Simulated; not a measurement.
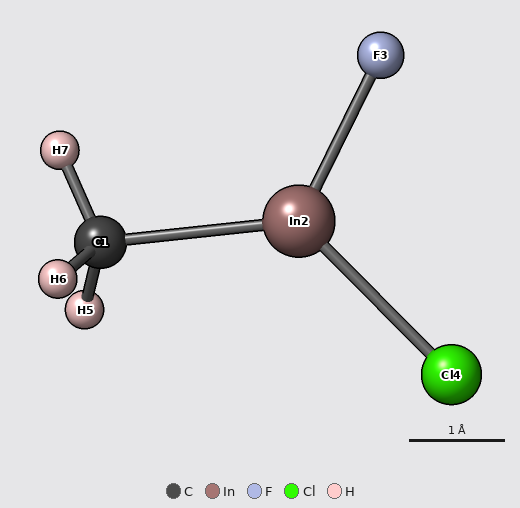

*The input geometry (ball-and-stick view, seen at a tilt; atoms are numbered from 1 in the order of the input). Sticks mark near contacts.*

**Single-point calculation, with input and output: CH$_{3}$ClFIn (charge +1)**

CH$_{3}$ClFIn, charge +1, multiplicity 2, computed with CCSD(T)/def2-SVP, UHF, core potentials def2-SVP.

The geometry is that of the parent species in another charge or spin state. The geometry comes from this level: PBE0-D4/def2-TZVP.

Input
```yaml
crystal:
  periodic: [false, false, false]
  atoms:
    - symbol: C
      position_ang: [-0.390800, 0.951400, 0.427300]
    - symbol: In
      position_ang: [0.391000, -0.846100, -0.384300]
    - symbol: F
      position_ang: [2.306000, -1.125500, -0.600500]
    - symbol: Cl
      position_ang: [-0.728400, -2.728700, -1.135500]
    - symbol: H
      position_ang: [-1.112900, 1.373000, -0.270800]
    - symbol: H
      position_ang: [-0.891300, 0.725700, 1.368500]
    - symbol: H
      position_ang: [0.426300, 1.650400, 0.595200]
basis:
  gaussian: {orbitals: def2-SVP}
total_charge: 1
magnetization: {spin_polarized: true, initial_magnetization: 1}
correlation: {method: ccsd_t, frozen_orbitals: {C: 1, Cl: 5, F: 1, H: 0, In: 4}}
accuracy: high
scf: {omitted_lower_state_checks: [cluster_reference, increment]}
```

Machine: 1 thread of Arm Neoverse V2, 24 GiB of memory available, shared host.

Command:
```bash
dft run in.yaml --threads 1 --pin off --max-ram 3480MiB --events-out events.jsonl --progress --plain --runs-dir runs
```

Output
```
Functional definition: HF
  name "HF"
  exchange = exact_x
  correlation = 0
these checks for a lower state are left out or cut short: cluster_reference, increment
1981 factors; integrals over basis functions are off by at most 3.3e-9 eV
mean field evaluation 1: about -21414.9826 eV, gradient 3.7e1 eV
mean field evaluation 2: about -21415.0017 eV, gradient 3.7e1 eV
mean field evaluation 4: about -21420.6145 eV, gradient 3.0e0 eV
mean field evaluation 8: about -21420.7480 eV, gradient 2.7e-1 eV
mean field evaluation 16: about -21420.7549 eV, gradient 2.0e-8 eV
mean field evaluation 32: about -21420.8489 eV, gradient 3.2e-8 eV
mean field evaluation 64: about -21420.1384 eV, gradient 1.8e-3 eV
mean field evaluation 96: about -21420.7778 eV, gradient 2.5e-1 eV
mean field evaluation 128: about -21420.1304 eV, gradient 1.5e-1 eV
mean field -21420.84889190 eV, -787.2016772043 hartree, gradient 3.2e-8 eV, S^2 0.758271; 18 other end points of the search recorded, 0 dependent functions left out
11 core orbitals not correlated: weight in the atoms' cores, before any rotation towards them, 1.000 or more for the frozen orbitals, at most 0.000 for the correlated occupied ones
reference -21420.84889190 eV, -787.2016772043 hartree; 17, 16 occupied and 59, 60 virtual orbitals, 1981 factors
second order -14.27143937 eV of doubles, -0.00000000 eV of singles
cycle   1  -14.78487775 eV  change   -5.1e-1 eV  update   1.2e-1
cycle   2  -15.16026818 eV  change   -3.8e-1 eV  update   4.2e-2
cycle   3  -15.30202691 eV  change   -1.4e-1 eV  update   3.6e-2
cycle   4  -15.32747544 eV  change   -2.5e-2 eV  update   2.2e-2
cycle   5  -15.32844872 eV  change   -9.7e-4 eV  update   2.0e-2
cycle   6  -15.34280156 eV  change   -1.4e-2 eV  update   1.6e-2
cycle   7  -15.36033447 eV  change   -1.8e-2 eV  update   1.1e-2
cycle   8  -15.36764845 eV  change   -7.3e-3 eV  update   7.9e-3
cycle   9  -15.37460789 eV  change   -7.0e-3 eV  update   7.2e-3
cycle  10  -15.38321211 eV  change   -8.6e-3 eV  update   6.0e-3
cycle  11  -15.38564809 eV  change   -2.4e-3 eV  update   4.5e-3
cycle  12  -15.38930679 eV  change   -3.7e-3 eV  update   2.3e-3
cycle  13  -15.39157037 eV  change   -2.3e-3 eV  update   1.3e-3
cycle  14  -15.39150533 eV  change    6.5e-5 eV  update   9.2e-4
cycle  15  -15.39229946 eV  change   -7.9e-4 eV  update   5.5e-4
cycle  16  -15.39264978 eV  change   -3.5e-4 eV  update   4.0e-4
cycle  17  -15.39252292 eV  change    1.3e-4 eV  update   2.5e-4
cycle  18  -15.39250090 eV  change    2.2e-5 eV  update   1.5e-4
cycle  19  -15.39242273 eV  change    7.8e-5 eV  update   5.9e-5
cycle  20  -15.39239653 eV  change    2.6e-5 eV  update   3.4e-5
cycle  21  -15.39240471 eV  change   -8.2e-6 eV  update   1.3e-5
cycle  22  -15.39241166 eV  change   -7.0e-6 eV  update   5.0e-6
cycle  23  -15.39241265 eV  change   -9.9e-7 eV  update   3.2e-6
cycle  24  -15.39241427 eV  change   -1.6e-6 eV  update   1.8e-6
cycle  25  -15.39241535 eV  change   -1.1e-6 eV  update   7.9e-7
cycle  26  -15.39241563 eV  change   -2.9e-7 eV  update   3.5e-7
cycle  27  -15.39241591 eV  change   -2.8e-7 eV  update   2.1e-7
cycle  28  -15.39241597 eV  change   -6.0e-8 eV  update   1.7e-7
cycle  29  -15.39241593 eV  change    3.9e-8 eV  update   1.2e-7
cycle  30  -15.39241585 eV  change    8.4e-8 eV  update   1.1e-7
cycle  31  -15.39241581 eV  change    4.3e-8 eV  update   1.0e-7
cycle  32  -15.39241593 eV  change   -1.2e-7 eV  update   1.4e-7
cycle  33  -15.39241588 eV  change    4.8e-8 eV  update   9.4e-8
cycle  34  -15.39241583 eV  change    5.0e-8 eV  update   8.1e-8
cycle  35  -15.39241573 eV  change    1.0e-7 eV  update   7.4e-8
cycle  36  -15.39241567 eV  change    5.6e-8 eV  update   6.4e-8
cycle  37  -15.39241567 eV  change    3.0e-9 eV  update   5.8e-8
cycle  38  -15.39241569 eV  change   -2.0e-8 eV  update   5.0e-8
cycle  39  -15.39241571 eV  change   -1.9e-8 eV  update   4.1e-8
cycle  40  -15.39241574 eV  change   -2.7e-8 eV  update   3.2e-8
cycle  41  -15.39241574 eV  change   -1.8e-9 eV  update   2.3e-8
cycle  42  -15.39241575 eV  change   -1.0e-8 eV  update   1.7e-8
cycle  43  -15.39241576 eV  change   -9.2e-9 eV  update   1.3e-8
cycle  44  -15.39241577 eV  change   -8.6e-9 eV  update   8.9e-9
cycle  45  -15.39241577 eV  change   -6.1e-9 eV  update   6.9e-9
cycle  46  -15.39241577 eV  change  -3.0e-10 eV  update   4.0e-9
perturbative correction -0.42203518 eV, -0.0155095068 hartree
Total energy: -21436.66334285 eV, -787.7828475574 hartree
Checks for a lower state left out: cluster_reference, increment
```

Results in brief

```tsv
quantity	value
outcome	converged
total energy	−787.782848 hartree
SCF energy	−787.201677 hartree
MP2 energy	−787.726143 hartree
CCSD energy	−787.767338 hartree
correlation energy	−0.581170 hartree
(T) correction	−0.015510 hartree
basis functions	87
T1 diagnostic	0.054
⟨S²⟩	0.758
SCF solution under orbital rotations	stable
wall time	2.7 min
peak memory	0.98 GiB
```
